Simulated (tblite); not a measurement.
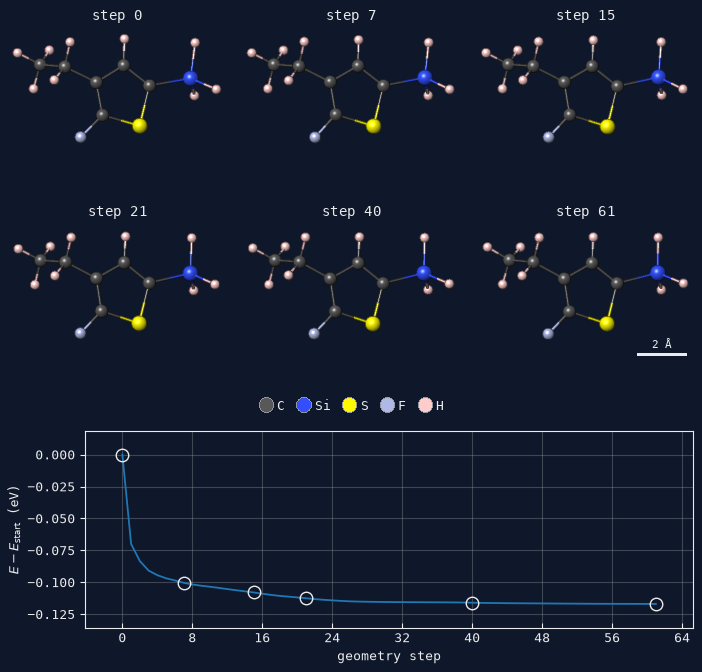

Frames of a relaxation of C$_{6}$H$_{9}$FSSi, marked on the history of the run. A ball-and-stick model, seen at a tilt.

The calculation used GFN2-xTB geometry optimisation, gas phase (tblite). 

What happens along the run?

The energy falls by 0.117 eV in 61 geometry steps. An H atom moves most after the best rigid fit: 0.21 Å. By element the largest moves are H 0.21 Å, S 0.08 Å, C 0.08 Å, Si 0.07 Å, F 0.05 Å. Near-neighbour distances that change, for instance: C–S 1.687 → 1.728 Å, H–Si 1.494 → 1.462 Å, C–C 1.506 → 1.530 Å, C–H 1.095 → 1.076 Å. Among the angles between lasting bonds that change: Si–C–S 115.7° → 120.3°, C–C–Si 133.6° → 129.1°, C–C–F 123.0° → 126.1°. From step 0 to 7: an H atom moves most (0.04 Å), energy −0.100 eV. From step 7 to 15: an H atom moves most (0.07 Å), energy −0.008 eV. From step 15 to 21: an H atom moves most (0.06 Å), energy −0.005 eV. From step 21 to 40: an H atom moves most (0.05 Å), energy −0.003 eV. From step 40 to 61: an H atom moves most (0.06 Å), energy −0.001 eV.

```json
{"step": "0", "E − E(0), eV": "0.0000"}
{"step": "1", "E − E(0), eV": "-0.0700"}
{"step": "2", "E − E(0), eV": "-0.0834"}
{"step": "3", "E − E(0), eV": "-0.0908"}
{"step": "4", "E − E(0), eV": "-0.0944"}
{"step": "5", "E − E(0), eV": "-0.0968"}
{"step": "6", "E − E(0), eV": "-0.0985"}
{"step": "7", "E − E(0), eV": "-0.1003"}
{"step": "8", "E − E(0), eV": "-0.1017"}
{"step": "9", "E − E(0), eV": "-0.1026"}
{"step": "10", "E − E(0), eV": "-0.1034"}
{"step": "13", "E − E(0), eV": "-0.1062"}
{"step": "15", "E − E(0), eV": "-0.1079"}
{"step": "18", "E − E(0), eV": "-0.1106"}
{"step": "21", "E − E(0), eV": "-0.1125"}
{"step": "23", "E − E(0), eV": "-0.1137"}
{"step": "26", "E − E(0), eV": "-0.1149"}
{"step": "29", "E − E(0), eV": "-0.1153"}
{"step": "31", "E − E(0), eV": "-0.1155"}
{"step": "34", "E − E(0), eV": "-0.1156"}
{"step": "37", "E − E(0), eV": "-0.1157"}
{"step": "40", "E − E(0), eV": "-0.1159"}
{"step": "42", "E − E(0), eV": "-0.1162"}
{"step": "45", "E − E(0), eV": "-0.1164"}
{"step": "48", "E − E(0), eV": "-0.1165"}
{"step": "50", "E − E(0), eV": "-0.1166"}
{"step": "53", "E − E(0), eV": "-0.1167"}
{"step": "56", "E − E(0), eV": "-0.1168"}
{"step": "58", "E − E(0), eV": "-0.1169"}
{"step": "61", "E − E(0), eV": "-0.1169"}
```

A run of the GFN2-xTB geometry optimisation behind this (18 atoms in its input) took 0.83 s of wall time on one thread of Arm Neoverse N1, with a peak memory of 0.18 GiB. The host was shared with other jobs, which can slow a run.
